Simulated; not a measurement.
**SnSe (CsCl type): energy and pressure against volume**

The task, for SnSe (CsCl type): map energy and pressure against volume.

Computed with an electronic-structure code (DFT LDA, scalar-relativistic, plane waves, PAW, unless a step's input says otherwise).

## 1. The structure to begin with

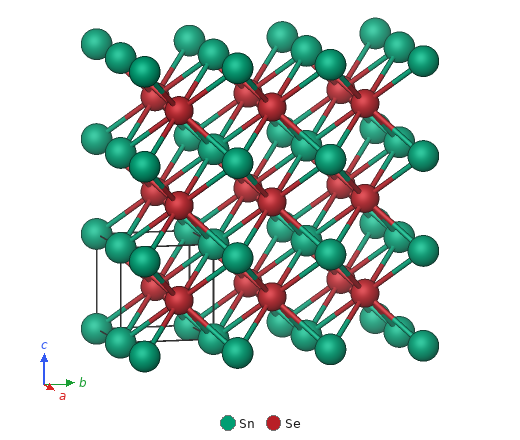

Start, viewed slightly off an axis; tin teal, selenium red. 2×3×3 cells are drawn. Atoms on the faces are drawn again on the opposite ones.

As a file:

```cif
data_structure
_symmetry_space_group_name_H-M 'P 1'
_symmetry_Int_Tables_number 1
_cell_length_a 3.5169
_cell_length_b 3.5169
_cell_length_c 3.5169
_cell_angle_alpha 90.000
_cell_angle_beta 90.000
_cell_angle_gamma 90.000
_cell_volume 43.50
loop_
_atom_site_label
_atom_site_type_symbol
_atom_site_fract_x
_atom_site_fract_y
_atom_site_fract_z
_atom_site_occupancy
Sn1 Sn 0.00000 0.00000 0.00000 1
Se1 Se 0.50000 0.50000 0.50000 1
```

## 2. Volume × 1.35

Contents of input.yaml:

```yaml
crystal:
  lattice:
    - [3.5168869895, 0.0, 0.0]
    - [0.0, 3.5168869895, 0.0]
    - [0.0, 0.0, 3.5168869895]
  atoms:
    - { symbol: Sn, position: [0.0, 0.0, 0.0] }
    - { symbol: Se, position: [0.5, 0.5, 0.5] }
scf:
  occupations: { method: gaussian, width: 0.1 }
output:
  forces: true
  stress: true
  eigenvalues: true
  write_density: true
  write_potential: true
  elf: true
  volumetric_format: npy
hamiltonian:
  xc: lda
basis:
  ecutwfc: 500
kpoints:
  mp_grid: { grid: [20, 20, 20] }
```

Started as:

```bash
> dft run input.yaml --threads 1 --pin off --max-ram 2867MiB --backend cpu --events-out ev --progress --plain --runs-dir out
```

What it wrote, shortened:

```text
[...]
Pseudopotentials: kind: paw
Pseudopotential: Sn, paw, valence charge 14, recommended cutoff 420 eV (normal), Sn.paw
Pseudopotential: Se, paw, valence charge 16, recommended cutoff 420 eV (normal), Se.paw
Functional definition: SPW92
[...]
Crystal: 2 atoms, lattice volume = 43.499 Å³
Basis set: ecut = 500 eV, 1141 PW (Γ)
Bands: 19, of which v1, the nominal top of the filled ones, is band 15 counted from 1 (14 counted from 0)
Symmetry: 48 space group operations
Space group: Pm-3m (ITA 221), of the structure as read, at distance tolerance 3.5e-5 Å
k-points: 286 of 8000
[...]
SCF iter   1: F=—  HF=-11263.214655 eV  |F-HF|=—  |Δ(HF+E_count)|=         —  Δρ=6.47e-3  dr2=1.47e-2  ethr=1.77e-3  ⟨swp⟩=5.3  Hψ=25910  notcnv=0
[...]
SCF iter   7: F=-11263.207000 eV  HF=-11263.207000 eV  |F-HF|=1.51e-8  |Δ(HF+E_count)|=   9.48e-8  Δρ=8.04e-6  dr2=1.35e-8  ethr=3.33e-10  ⟨swp⟩=9.1  Hψ=38165  notcnv=0
[...]
SCF converged after 7 iterations
Free energy (F): -11263.207000 eV
[...]
E sigma→0 (E₀):  -11263.204080 eV
Entropy (-TS):   -0.005841 eV (-2.920 meV/atom)
Fermi energy:    11.979503 eV
[...]
--- Forces (eV/Å), atoms counted from 1 ---
  atom   1  Sn     0.00000000     0.00000000     0.00000000
  atom   2  Se    -0.00000000    -0.00000000    -0.00000000
[...]
--- Stress (GPa, compression-positive) ---
        3.057965       0.000000      -0.000000
        0.000000       3.057965       0.000000
        0.000000      -0.000000       3.057965
  P = ⅓ Tr σ = 3.0580 GPa (30.580 kbar)
--- Band table (eV; the first three rows and the last of 286) ---
  k-point 0: bands = ["-35.8159", "-35.8159", "-35.8153", "-35.8153", "-35.8153", "-9.5630", "-9.5630", "-9.4498", "-9.4498", "-9.4498", "-2.8212", "6.3726", "9.6551", "9.6551", "9.6551", "16.0662", "16.0662", "18.8321", "18.8321"]
[...]
```

Run time: 16 s. Hardware: 1 thread of Intel Xeon at 2.30GHz, shared host; peak memory 0.56 GiB.

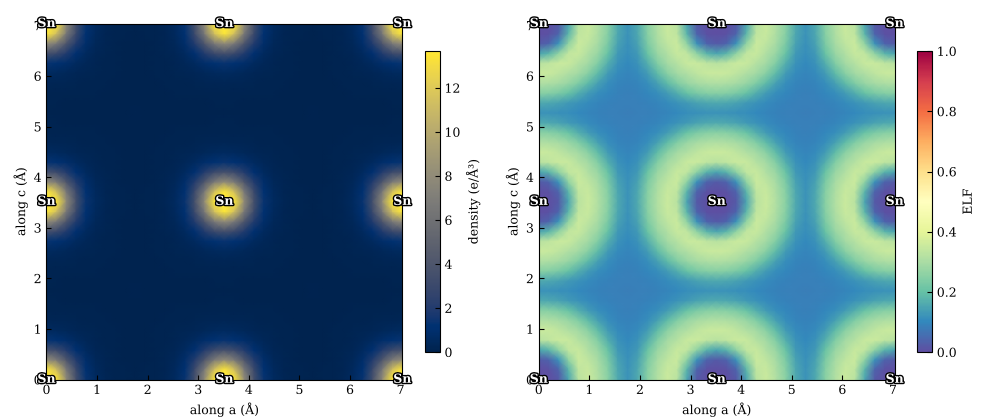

Density (left) and ELF (right) in the ac plane at y = 0.000 (fractional), which holds Sn. Only atoms in the plane are labelled; the density scale stops at 13.67 e/Å³. Both are smooth PAW fields of the valence electrons: close to the nuclei they are not physical.

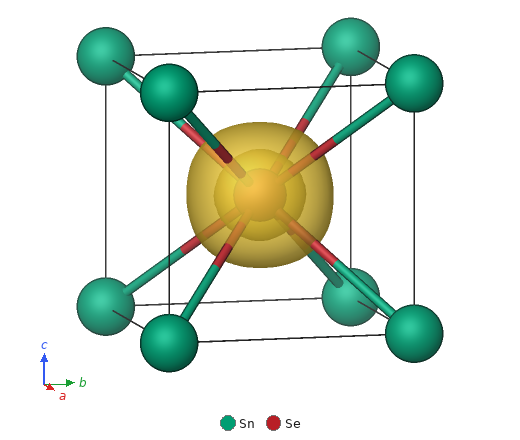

Surface of ELF = 0.73, a little under the main maxima, drawn in one cell.

Outside the cores ELF peaks at 0.79 in the shell around Se, 0.8 Å from Se.

## 3. Volume × 1.25

Contents of input.yaml:

```yaml
crystal:
  lattice:
    - [3.4278133136, 0.0, 0.0]
    - [0.0, 3.4278133136, 0.0]
    - [0.0, 0.0, 3.4278133136]
  atoms:
    - { symbol: Sn, position: [0.0, 0.0, 0.0] }
    - { symbol: Se, position: [0.5, 0.5, 0.5] }
scf:
  occupations: { method: gaussian, width: 0.1 }
output:
  forces: true
  stress: true
  eigenvalues: true
hamiltonian:
  xc: lda
basis:
  ecutwfc: 500
kpoints:
  mp_grid: { grid: [20, 20, 20] }
```

Started as:

```bash
> dft run input.yaml --threads 1 --pin off --max-ram 2867MiB --backend cpu --events-out ev --progress --plain --runs-dir out
```

What it wrote, shortened:

```text
[...]
SCF converged after 7 iterations
Free energy (F): -11263.081823 eV
[...]
E sigma→0 (E₀):  -11263.079637 eV
Entropy (-TS):   -0.004372 eV (-2.186 meV/atom)
Fermi energy:    13.447141 eV
[...]
--- Forces (eV/Å), atoms counted from 1 ---
  atom   1  Sn     0.00000000     0.00000000    -0.00000000
  atom   2  Se     0.00000000    -0.00000000     0.00000000
[...]
--- Stress (GPa, compression-positive) ---
        9.932385       0.000000       0.000000
        0.000000       9.932385       0.000000
        0.000000       0.000000       9.932385
  P = ⅓ Tr σ = 9.9324 GPa (99.324 kbar)
--- Band table (eV; the first three rows and the last of 286) ---
  k-point 0: bands = ["-34.6065", "-34.6065", "-34.6053", "-34.6053", "-34.6053", "-8.2298", "-8.2298", "-8.0849", "-8.0849", "-8.0849", "-2.1005", "8.0199", "10.7942", "10.7942", "10.7942", "17.2766", "17.2766", "20.8614", "20.8614"]
[...]
```

Wall time 10 s (1 thread of Intel Xeon at 2.30GHz, shared host); peak memory 0.55 GiB.

## 4. Volume × 1.17

input.yaml: that of step 3 with these lines changed.

```diff
@@ -2,5 +2,5 @@
   lattice:
-    - [3.4278133136, 0.0, 0.0]
-    - [0.0, 3.4278133136, 0.0]
-    - [0.0, 0.0, 3.4278133136]
+    - [3.3530686421, 0.0, 0.0]
+    - [0.0, 3.3530686421, 0.0]
+    - [0.0, 0.0, 3.3530686421]
   atoms:
```

Started as:

```bash
> dft run input.yaml --threads 1 --pin off --max-ram 2867MiB --backend cpu --events-out ev --progress --plain --runs-dir out
```

What it wrote, shortened:

```text
[...]
[... 4 set-up lines as earlier in the session ...]
[...]
Crystal: 2 atoms, lattice volume = 37.699 Å³
Basis set: ecut = 500 eV, 949 PW (Γ)
Bands: 19, of which v1, the nominal top of the filled ones, is band 15 counted from 1 (14 counted from 0)
[... 1 set-up line as earlier in the session ...]
Space group: Pm-3m (ITA 221), of the structure as read, at distance tolerance 3.4e-5 Å
k-points: 286 of 8000
[...]
SCF iter   1: F=—  HF=-11262.864932 eV  |F-HF|=—  |Δ(HF+E_count)|=         —  Δρ=6.64e-3  dr2=7.93e-3  ethr=1.77e-3  ⟨swp⟩=5.2  Hψ=25649  notcnv=0
[...]
SCF iter   7: F=-11262.859585 eV  HF=-11262.859585 eV  |F-HF|=7.01e-9  |Δ(HF+E_count)|=   5.26e-8  Δρ=2.05e-6  dr2=1.10e-9  ethr=5.24e-11  ⟨swp⟩=4.4  Hψ=20275  notcnv=0
[...]
SCF converged after 7 iterations
Free energy (F): -11262.859585 eV
[...]
E sigma→0 (E₀):  -11262.857378 eV
Entropy (-TS):   -0.004413 eV (-2.207 meV/atom)
Fermi energy:    14.806203 eV
[...]
--- Forces (eV/Å), atoms counted from 1 ---
  atom   1  Sn     0.00000000    -0.00000000     0.00000000
  atom   2  Se     0.00000000    -0.00000000     0.00000000
[...]
--- Stress (GPa, compression-positive) ---
       18.105905       0.000000      -0.000000
        0.000000      18.105905       0.000000
       -0.000000       0.000000      18.105905
  P = ⅓ Tr σ = 18.1059 GPa (181.059 kbar)
--- Band table (eV; the first three rows and the last of 286) ---
  k-point 0: bands = ["-33.4762", "-33.4762", "-33.4743", "-33.4743", "-33.4743", "-7.0320", "-7.0320", "-6.8528", "-6.8528", "-6.8528", "-1.4444", "9.5562", "11.8486", "11.8486", "11.8486", "18.3911", "18.3911", "22.7329", "22.7329"]
[...]
```

Wall time 9.4 s (1 thread of Intel Xeon at 2.30GHz, shared host); peak memory 0.54 GiB.

## 5. Volume × 1.1

input.yaml: that of step 4 with these lines changed.

```diff
@@ -2,5 +2,5 @@
   lattice:
-    - [3.3530686421, 0.0, 0.0]
-    - [0.0, 3.3530686421, 0.0]
-    - [0.0, 0.0, 3.3530686421]
+    - [3.2848185554, 0.0, 0.0]
+    - [0.0, 3.2848185554, 0.0]
+    - [0.0, 0.0, 3.2848185554]
   atoms:
@@ -14,2 +14,6 @@
   eigenvalues: true
+  write_density: true
+  write_potential: true
+  elf: true
+  volumetric_format: npy
 hamiltonian:
```

Started as:

```bash
> dft run input.yaml --threads 1 --pin off --max-ram 2867MiB --backend cpu --events-out ev --progress --plain --runs-dir out
```

What it wrote, shortened:

```text
[...]
[... 4 set-up lines as earlier in the session ...]
[...]
Crystal: 2 atoms, lattice volume = 35.443 Å³
Basis set: ecut = 500 eV, 895 PW (Γ)
Bands: 19, of which v1, the nominal top of the filled ones, is band 15 counted from 1 (14 counted from 0)
[... 1 set-up line as earlier in the session ...]
Space group: Pm-3m (ITA 221), of the structure as read, at distance tolerance 3.3e-5 Å
k-points: 286 of 8000
[...]
SCF iter   1: F=—  HF=-11262.546002 eV  |F-HF|=—  |Δ(HF+E_count)|=         —  Δρ=6.63e-3  dr2=6.83e-3  ethr=1.77e-3  ⟨swp⟩=5.2  Hψ=25655  notcnv=0
[...]
SCF iter   6: F=-11262.540817 eV  HF=-11262.540817 eV  |F-HF|=1.20e-8  |Δ(HF+E_count)|=   1.19e-7  Δρ=6.54e-6  dr2=9.99e-9  ethr=3.33e-10  ⟨swp⟩=8.6  Hψ=36259  notcnv=0
[...]
SCF converged after 6 iterations
Free energy (F): -11262.540817 eV
[...]
E sigma→0 (E₀):  -11262.538749 eV
Entropy (-TS):   -0.004135 eV (-2.067 meV/atom)
Fermi energy:    16.110230 eV
[...]
--- Forces (eV/Å), atoms counted from 1 ---
  atom   1  Sn    -0.00000000     0.00000000     0.00000000
  atom   2  Se    -0.00000000    -0.00000000     0.00000000
[...]
--- Stress (GPa, compression-positive) ---
       27.647878      -0.000000       0.000000
        0.000000      27.647878       0.000000
        0.000000       0.000000      27.647878
  P = ⅓ Tr σ = 27.6479 GPa (276.479 kbar)
--- Band table (eV; the first three rows and the last of 286) ---
  k-point 0: bands = ["-32.3684", "-32.3684", "-32.3658", "-32.3658", "-32.3658", "-5.8658", "-5.8658", "-5.6479", "-5.6479", "-5.6479", "-0.8080", "11.0936", "12.8910", "12.8910", "12.8910", "19.4962", "19.4962", "24.5894", "24.5894"]
[...]
```

Run time: 9.5 s. Hardware: 1 thread of Intel Xeon at 2.30GHz, shared host; peak memory 0.52 GiB.

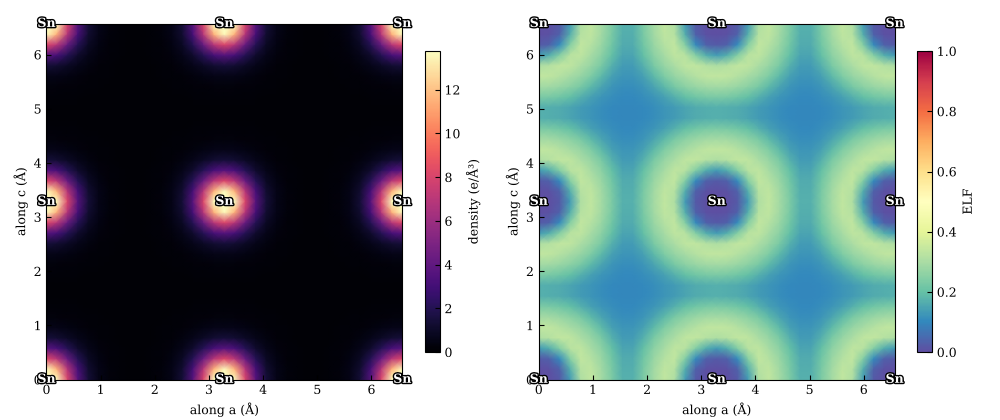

Density (left) and ELF (right) in the ac plane at y = 0.000 (fractional), which holds Sn. Only atoms in the plane are labelled; the density scale stops at 13.77 e/Å³. Both are smooth PAW fields of the valence electrons: close to the nuclei they are not physical.

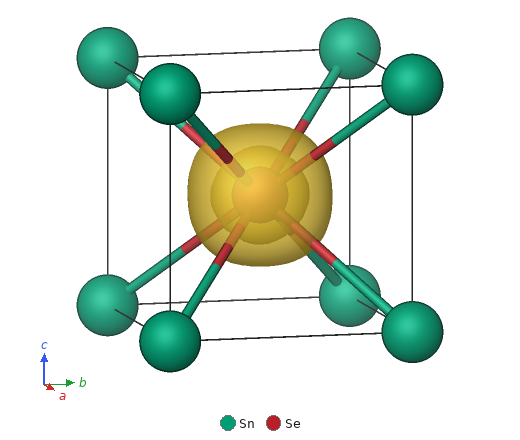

Surface of ELF = 0.73, a little under the main maxima, drawn in one cell.

Maxima of ELF outside the ion cores: 0.79 in the shell around Se, 0.8 Å from Se.

## 6. Volume × 1.05

Contents of input.yaml:

```yaml
crystal:
  lattice:
    - [3.234274847, 0.0, 0.0]
    - [0.0, 3.234274847, 0.0]
    - [0.0, 0.0, 3.234274847]
  atoms:
    - { symbol: Sn, position: [0.0, 0.0, 0.0] }
    - { symbol: Se, position: [0.5, 0.5, 0.5] }
scf:
  occupations: { method: gaussian, width: 0.1 }
output:
  forces: true
  stress: true
  eigenvalues: true
hamiltonian:
  xc: lda
basis:
  ecutwfc: 500
kpoints:
  mp_grid: { grid: [20, 20, 20] }
```

Started as:

```bash
> dft run input.yaml --threads 1 --pin off --max-ram 2867MiB --backend cpu --events-out ev --progress --plain --runs-dir out
```

What it wrote, shortened:

```text
[...]
[... 4 set-up lines as earlier in the session ...]
[...]
Crystal: 2 atoms, lattice volume = 33.832 Å³
Basis set: ecut = 500 eV, 847 PW (Γ)
Bands: 19, of which v1, the nominal top of the filled ones, is band 15 counted from 1 (14 counted from 0)
[... 1 set-up line as earlier in the session ...]
Space group: Pm-3m (ITA 221), of the structure as read, at distance tolerance 3.2e-5 Å
k-points: 286 of 8000
[...]
SCF iter   1: F=—  HF=-11262.225009 eV  |F-HF|=—  |Δ(HF+E_count)|=         —  Δρ=6.77e-3  dr2=6.49e-3  ethr=1.77e-3  ⟨swp⟩=5.2  Hψ=25763  notcnv=0
[...]
SCF iter   6: F=-11262.220066 eV  HF=-11262.220066 eV  |F-HF|=1.66e-9  |Δ(HF+E_count)|=   6.80e-8  Δρ=9.76e-6  dr2=1.17e-8  ethr=3.33e-10  ⟨swp⟩=5.3  Hψ=24196  notcnv=0
[...]
SCF converged after 6 iterations
Free energy (F): -11262.220066 eV
[...]
E sigma→0 (E₀):  -11262.218378 eV
Entropy (-TS):   -0.003375 eV (-1.687 meV/atom)
Fermi energy:    17.138556 eV
[...]
--- Forces (eV/Å), atoms counted from 1 ---
  atom   1  Sn    -0.00000000     0.00000000    -0.00000000
  atom   2  Se     0.00000000     0.00000000     0.00000000
[...]
--- Stress (GPa, compression-positive) ---
       36.481495       0.000000       0.000000
        0.000000      36.481495       0.000000
        0.000000       0.000000      36.481495
  P = ⅓ Tr σ = 36.4815 GPa (364.815 kbar)
--- Band table (eV; the first three rows and the last of 286) ---
  k-point 0: bands = ["-31.4864", "-31.4864", "-31.4829", "-31.4829", "-31.4829", "-4.9564", "-4.9564", "-4.7040", "-4.7040", "-4.7040", "-0.3073", "12.3248", "13.7201", "13.7201", "13.7201", "20.3747", "20.3747", "26.0651", "26.0651"]
[...]
```

Wall time 9.3 s (1 thread of Intel Xeon at 2.30GHz, shared host); peak memory 0.52 GiB.

## 7. Volume × 1.0

input.yaml: that of step 6 with these lines changed.

```diff
@@ -2,5 +2,5 @@
   lattice:
-    - [3.234274847, 0.0, 0.0]
-    - [0.0, 3.234274847, 0.0]
-    - [0.0, 0.0, 3.234274847]
+    - [3.1821, 0.0, 0.0]
+    - [0.0, 3.1821, 0.0]
+    - [0.0, 0.0, 3.1821]
   atoms:
```

Started as:

```bash
> dft run input.yaml --threads 1 --pin off --max-ram 2867MiB --backend cpu --events-out ev --progress --plain --runs-dir out
```

What it wrote, shortened:

```text
[...]
SCF converged after 6 iterations
Free energy (F): -11261.799098 eV
[...]
E sigma→0 (E₀):  -11261.797993 eV
Entropy (-TS):   -0.002209 eV (-1.105 meV/atom)
Fermi energy:    18.257619 eV
[...]
--- Forces (eV/Å), atoms counted from 1 ---
  atom   1  Sn    -0.00000000     0.00000000    -0.00000000
  atom   2  Se     0.00000000     0.00000000    -0.00000000
[...]
--- Stress (GPa, compression-positive) ---
       47.718938       0.000000       0.000000
        0.000000      47.718938       0.000000
        0.000000       0.000000      47.718938
  P = ⅓ Tr σ = 47.7189 GPa (477.189 kbar)
--- Band table (eV; the first three rows and the last of 286) ---
  k-point 0: bands = ["-30.5089", "-30.5089", "-30.5043", "-30.5043", "-30.5043", "-3.9762", "-3.9762", "-3.6818", "-3.6818", "-3.6818", "0.2402", "13.6866", "14.6329", "14.6329", "14.6329", "21.3404", "21.3404", "27.6866", "27.6866"]
[...]
```

It took 7.1 s on 1 thread of Intel Xeon at 2.30GHz, shared host; peak memory 0.51 GiB.

## 8. Volume × 0.96

input.yaml: that of step 7 with these lines changed.

```diff
@@ -2,5 +2,5 @@
   lattice:
-    - [3.1821, 0.0, 0.0]
-    - [0.0, 3.1821, 0.0]
-    - [0.0, 0.0, 3.1821]
+    - [3.1390933767, 0.0, 0.0]
+    - [0.0, 3.1390933767, 0.0]
+    - [0.0, 0.0, 3.1390933767]
   atoms:
@@ -14,2 +14,6 @@
   eigenvalues: true
+  write_density: true
+  write_potential: true
+  elf: true
+  volumetric_format: npy
 hamiltonian:
```

Started as:

```bash
> dft run input.yaml --threads 1 --pin off --max-ram 2867MiB --backend cpu --events-out ev --progress --plain --runs-dir out
```

What it wrote, shortened:

```text
[...]
[... 4 set-up lines as earlier in the session ...]
[...]
Crystal: 2 atoms, lattice volume = 30.932 Å³
Basis set: ecut = 500 eV, 751 PW (Γ)
Bands: 19, of which v1, the nominal top of the filled ones, is band 15 counted from 1 (14 counted from 0)
[... 1 set-up line as earlier in the session ...]
Space group: Pm-3m (ITA 221), of the structure as read, at distance tolerance 3.1e-5 Å
k-points: 286 of 8000
[...]
SCF iter   1: F=—  HF=-11261.376492 eV  |F-HF|=—  |Δ(HF+E_count)|=         —  Δρ=7.43e-3  dr2=7.16e-3  ethr=1.77e-3  ⟨swp⟩=5.2  Hψ=26158  notcnv=0
[...]
SCF iter   6: F=-11261.371388 eV  HF=-11261.371388 eV  |F-HF|=6.17e-9  |Δ(HF+E_count)|=   5.73e-8  Δρ=5.68e-6  dr2=4.33e-9  ethr=3.03e-10  ⟨swp⟩=5.7  Hψ=31567  notcnv=0
[...]
SCF converged after 6 iterations
Free energy (F): -11261.371388 eV
[...]
E sigma→0 (E₀):  -11261.370451 eV
Entropy (-TS):   -0.001875 eV (-0.937 meV/atom)
Fermi energy:    19.231569 eV
[...]
--- Forces (eV/Å), atoms counted from 1 ---
  atom   1  Sn    -0.00000000     0.00000000    -0.00000000
  atom   2  Se    -0.00000000    -0.00000000     0.00000000
[...]
--- Stress (GPa, compression-positive) ---
       58.989888       0.000000       0.000000
       -0.000000      58.989888      -0.000000
        0.000000       0.000000      58.989888
  P = ⅓ Tr σ = 58.9899 GPa (589.899 kbar)
--- Band table (eV; the first three rows and the last of 286) ---
  k-point 0: bands = ["-29.6478", "-29.6478", "-29.6423", "-29.6423", "-29.6423", "-3.1342", "-3.1342", "-2.7998", "-2.7998", "-2.7998", "0.7165", "14.8844", "15.4319", "15.4319", "15.4319", "22.1853", "22.1853", "29.1042", "29.1042"]
[...]
```

Run time: 8.5 s. Hardware: 1 thread of Intel Xeon at 2.30GHz, shared host; peak memory 0.52 GiB.

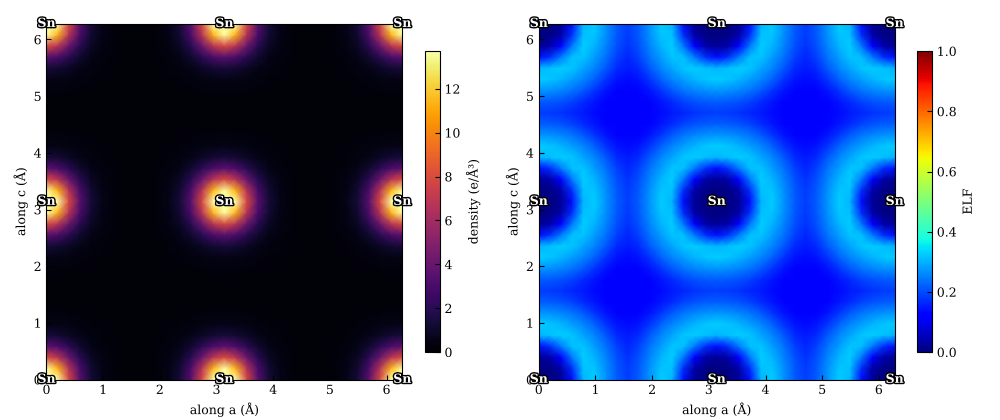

Density (left) and ELF (right) in the ac plane at y = 0.000 (fractional), which holds Sn. Only atoms in the plane are labelled; the density scale stops at 13.72 e/Å³. Both are smooth PAW fields of the valence electrons: close to the nuclei they are not physical.

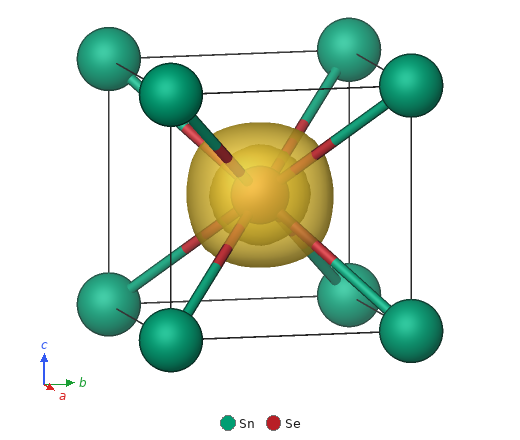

Surface of ELF = 0.72, a little under the main maxima, drawn in one cell.

The highest ELF values outside the cores: 0.78 in the shell around Se, 0.8 Å from Se.

## 9. Equation of state

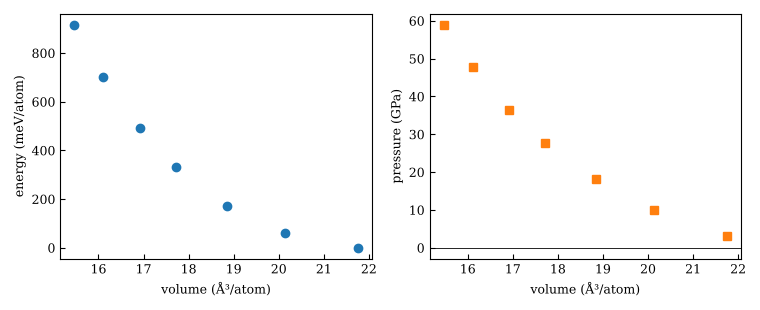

Energy and pressure against volume.

## 10. Results

| step | volume (Å³/atom) | pressure (GPa) | energy above the lowest (meV/atom) | gap on the mesh (eV) | time |
| --- | --- | --- | --- | --- | --- |
| 2 | 21.75 | 3.1 | 0.0 | 0.00 | 16 s |
| 3 | 20.14 | 9.9 | 62.2 | 0.00 | 10 s |
| 4 | 18.85 | 18.1 | 173.4 | 0.00 | 9.4 s |
| 5 | 17.72 | 27.6 | 332.7 | 0.00 | 9.5 s |
| 6 | 16.92 | 36.5 | 492.9 | 0.00 | 9.3 s |
| 7 | 16.11 | 47.7 | 703.0 | 0.00 | 7.1 s |
| 8 | 15.47 | 59.0 | 916.8 | 0.00 | 8.5 s |

What this shows: The minimum isn't bracketed, so no modulus is quoted.
